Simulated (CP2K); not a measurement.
# CH5BClN (SMILES CNBCl): AM1

Aim: the energy change on altering one bond length of CH5BClN at AM1, from 2 runs. 

The calculation is run with CP2K 2026.2.

2 further runs of the same task are left out: 1 that didn't finish, 1 set aside as unsound or not needed.

## (1) Starting point

CH5BClN has 9 atoms, charge 0, and is taken as a singlet. As SMILES, `CNBCl`. The coordinates come from a PBE0-D4/def2-TZVP relaxation. This is one conformer, not always the lowest.

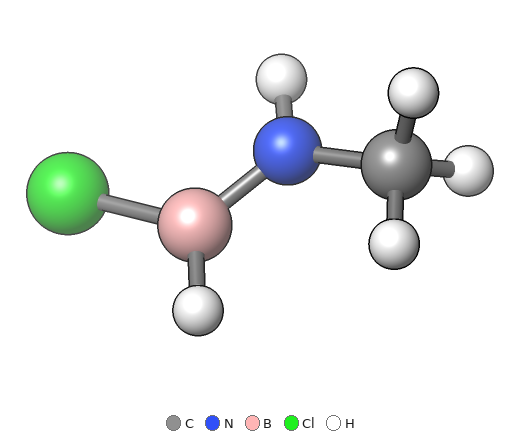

Viewed from a chosen angle; carbon grey, nitrogen blue, boron pink, chlorine green, hydrogen white.

## (2) A single-point energy at AM1

gas.inp

```
&GLOBAL
 PROJECT gas
 RUN_TYPE ENERGY
 PRINT_LEVEL MEDIUM
&END
&FORCE_EVAL
 METHOD QS
 &DFT
  &QS
   METHOD AM1
   EPS_DEFAULT 1.0E-10
   &SE
    &COULOMB
     CUTOFF [angstrom] 50
     RC_RANGE [angstrom] 0
    &END
    &EXCHANGE
     CUTOFF [angstrom] 50
     RC_RANGE [angstrom] 0
    &END
   &END
  &END
  &POISSON
   PERIODIC NONE
   POISSON_SOLVER ANALYTIC
  &END
  &SCF
   SCF_GUESS ATOMIC
   EPS_SCF 1.0E-07
   MAX_SCF 150
   ADDED_MOS 4
   &DIAGONALIZATION
    ALGORITHM STANDARD
   &END
   &MIXING
    METHOD DIRECT_P_MIXING
    ALPHA 0.4
   &END
  &END
  &PRINT
   &MOMENTS
    PERIODIC F
    REFERENCE COM
    MAX_MOMENT 1
   &END
   &MO ON
    ENERGIES T
    OCCUPATION_NUMBERS T
    NDIGITS 6
    &EACH
     QS_SCF 0
    &END
    ADD_LAST NUMERIC
   &END
   &HIRSHFELD OFF
   &END
  &END
 &END
 &SUBSYS
  &CELL
   ABC 18.8 18.7 19.9
   PERIODIC NONE
  &END
  &COORD
   C      9.984400     9.819900     8.782450
   N      9.066400     9.111800     9.644150
   B      9.213200     8.922600    11.004050
   Cl     7.979000     8.023300    11.900650
   H     10.381300     9.167400     7.999350
   H      9.502200    10.676700     8.303050
   H     10.821000    10.187700     9.375850
   H      8.253800     8.732300     9.181950
   H     10.155900     9.352000    11.594050
  &END
 &END
&END
```

Launch:

```console
OMP_NUM_THREADS=1 cp2k.psmp gas.inp > gas.out
```

Output:

```text
CP2K| version string:                                       CP2K version 2026.2
[...]
 GLOBAL| Method name                                                        CP2K
[...]
 GLOBAL| Run type                                                         ENERGY
[...]
                             - Atoms:                                          9
[...]
                             - Spherical basis functions:                     21
[...]
 Number of electrons:                                                         24
[...]
     1 P_Mix/Diag. 0.40E+00    0.0     0.76786913       -25.2874678055 -2.53E+01
[...]
    18 DIIS/Diag.  0.20E-07    0.0     0.00000005       -31.2187365453  2.13E-14
  *** SCF run converged in    18 steps ***
  Core-core repulsion energy [eV]:                           1377.39480993273128
  Core Hamiltonian energy [eV]:                             -1353.60528208382129
  Two-electron integral energy [eV]:                        -1746.58910300023263
  Electronic energy [eV]:                                   -2226.89983358393738
  Total energy [eV]:                                         -849.50502365120633
  Atomic reference energy [eV]:                               846.87041823887023
  Heat of formation [kcal/mol]:                               -60.75544894299870
[...]
 SE_DIPOLE| Moment [Debye]         -1.12397524      -1.14460237       2.42871075
 SE_DIPOLE| Derivative [a.u.]       0.00000000       0.00000000       0.00000000
 ENERGY| Total FORCE_EVAL ( QS ) energy [hartree]            -31.218736545312709
[...]
```

It took 1 s on 1 thread of Intel Xeon Platinum 8259CL at 2.50GHz (Skylake/Cascade Lake), shared host; peak memory 0.18 GiB.

## (3) The distorted shape

job.inp

```
&GLOBAL
   PROJECT job
   RUN_TYPE ENERGY
   PRINT_LEVEL MEDIUM
&END GLOBAL

&FORCE_EVAL
   METHOD QS
   &DFT
      CHARGE 0
      MULTIPLICITY 1
      # Quickstep
      &QS
         METHOD AM1
         EPS_DEFAULT 1.0E-10
         &SE
            &COULOMB
               CUTOFF [angstrom] 50
               RC_RANGE [angstrom] 0
            &END COULOMB
            &EXCHANGE
               CUTOFF [angstrom] 50
               RC_RANGE [angstrom] 0
            &END EXCHANGE
         &END SE
      &END QS
      # no periodic images
      &POISSON
         PERIODIC NONE
         POISSON_SOLVER ANALYTIC
      &END POISSON
      # self-consistent field
      &SCF
         SCF_GUESS ATOMIC
         EPS_SCF 1.0E-07
         MAX_SCF 150
         ADDED_MOS 4
         &DIAGONALIZATION
            ALGORITHM STANDARD
         &END DIAGONALIZATION
         &MIXING
            METHOD DIRECT_P_MIXING
            ALPHA 0.4
         &END MIXING
      &END SCF
      &PRINT
         &MOMENTS
            PERIODIC F
            REFERENCE COM
            MAX_MOMENT 1
         &END MOMENTS
         &MO ON
            ENERGIES T
            OCCUPATION_NUMBERS T
            NDIGITS 6
            &EACH
               QS_SCF 0
            &END EACH
            ADD_LAST NUMERIC
         &END MO
         &HIRSHFELD OFF
         &END HIRSHFELD
      &END PRINT
   &END DFT
   &SUBSYS
      &CELL
         ABC [angstrom] 18.8 18.7 20.1
         PERIODIC NONE
      &END CELL
      &COORD
         C      9.973393     9.834086     8.780481
         N      9.055392     9.125986     9.642181
         B      9.224208     8.908414    11.206019
         Cl     7.990008     8.009114    12.102619
         H     10.370292     9.181586     7.997381
         H      9.491192    10.690886     8.301081
         H     10.809992    10.201886     9.373881
         H      8.242792     8.746486     9.179981
         H     10.166908     9.337814    11.796019
      &END COORD
   &END SUBSYS
&END FORCE_EVAL
```

Launch:

```console
OMP_NUM_THREADS=1 cp2k.psmp -i job.inp > job.out 2>&1
```

Output:

```text
CP2K| version string:                                       CP2K version 2026.2
[...]
 GLOBAL| Method name                                                        CP2K
[...]
 GLOBAL| Run type                                                         ENERGY
[...]
                             - Atoms:                                          9
[...]
                             - Spherical basis functions:                     21
[...]
 Number of electrons:                                                         24
[...]
     1 P_Mix/Diag. 0.40E+00    0.0     0.78236739       -25.4095625075 -2.54E+01
[...]
    18 DIIS/Diag.  0.28E-07    0.0     0.00000005       -31.1809737477 -3.20E-14
  *** SCF run converged in    18 steps ***
  Core-core repulsion energy [eV]:                           1337.84442928770636
  Core Hamiltonian energy [eV]:                             -1352.30757735230122
  Two-electron integral energy [eV]:                        -1668.02859521123401
  Electronic energy [eV]:                                   -2186.32187495791823
  Total energy [eV]:                                         -848.47744567021175
  Atomic reference energy [eV]:                               846.87041823887023
  Heat of formation [kcal/mol]:                               -37.05893588379846
[...]
 SE_DIPOLE| Moment [Debye]         -1.11334930      -0.89156828       1.20597623
 SE_DIPOLE| Derivative [a.u.]       0.00000000       0.00000000       0.00000000
 ENERGY| Total FORCE_EVAL ( QS ) energy [hartree]            -31.180973747712581
[...]
```

Run time: 1.1 s. Hardware: 1 thread of Intel Xeon Platinum 8259CL at 2.50GHz (Skylake/Cascade Lake), shared host; peak memory 0.19 GiB.

## (4) Summary of results

At AM1:

| quantity | value |
| --- | --- |
| first shape: total energy | -31.21874 Eh |
| first shape: dipole moment | 2.91 D |
| first shape: HOMO energy | -10.44 eV |
| first shape: LUMO energy | 1.29 eV |
| first shape: HOMO–LUMO gap | 11.73 eV |
| first shape: heat of formation | -60.8 kcal/mol |
| distorted shape: total energy | -31.18097 Eh |
| distorted shape: dipole moment | 1.87 D |
| distorted shape: HOMO energy | -9.62 eV |
| distorted shape: LUMO energy | 0.73 eV |
| distorted shape: HOMO–LUMO gap | 10.35 eV |
| distorted shape: heat of formation | -37.1 kcal/mol |
| energy change with the N2–B3 bond stretched from 1.381 to 1.588 Å | 1.028 eV |

With the N2–B3 bond stretched from 1.381 to 1.588 Å the energy rises by 1.03 eV (24 kcal/mol). The first shape isn't relaxed at this level, so the change isn't measured from a minimum.
